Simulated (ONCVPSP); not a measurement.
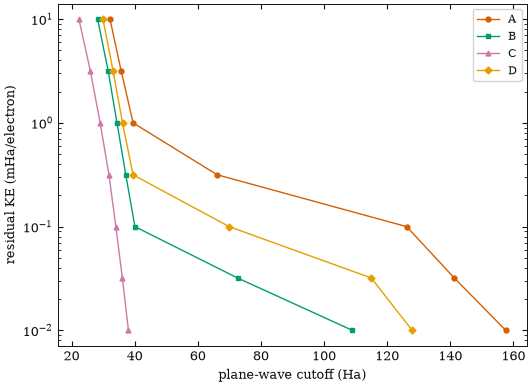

The residual kinetic energy of the 5s wave for 4 variants of one potential.

Base settings:

Astatine (At), optimised norm-conserving Vanderbilt (ONCV), made with ONCVPSP 4.0.1 (PBEsol, scalar-relativistic). Core [Kr] 4d10 4f14, reference 5s2 5p6 5d10 6s1.75 6p5.25. Waves: 5s+6s: rc 1.30 bohr, ncon 4, nbas 8, qcut 9 1/bohr, 2 projectors; 5p+6p: rc 1.20 bohr, ncon 4, nbas 9, qcut 11.1 1/bohr, 2 projectors; 5d: rc 1.80 bohr, ncon 4, nbas 8, qcut 9.8 1/bohr, 1 projector. Local part: polynomial inside 1.05 bohr (lpopt 4, dvloc0 0 Ha). Core correction: none.

Q: The variants differ in the scale factor on all radii: 0.86, 0.93, 0.98, 1.10. Which curve belongs to which value?

A: A: 0.86; B: 0.98; C: 1.10; D: 0.93.

Q: What did the other tests of these runs give?

A: A: loose cutoff 55 Ha; bound ghosts flagged none; largest test error -21 meV. B: loose cutoff 49 Ha; bound ghosts flagged none; largest test error -19 meV. C: loose cutoff 43 Ha; bound ghosts flagged none; largest test error -11 meV. D: loose cutoff 51 Ha; bound ghosts flagged none; largest test error -20 meV. The loose cutoff is the first of the cutoffs at which the residual kinetic energy of the hardest occupied pseudo-wave falls to 1 and 0.1 mHa per electron.

Cost: 5 timed runs behind this took 3.3 to 3.9 s of wall time each (median 3.4 s), on one thread (processor not recorded).
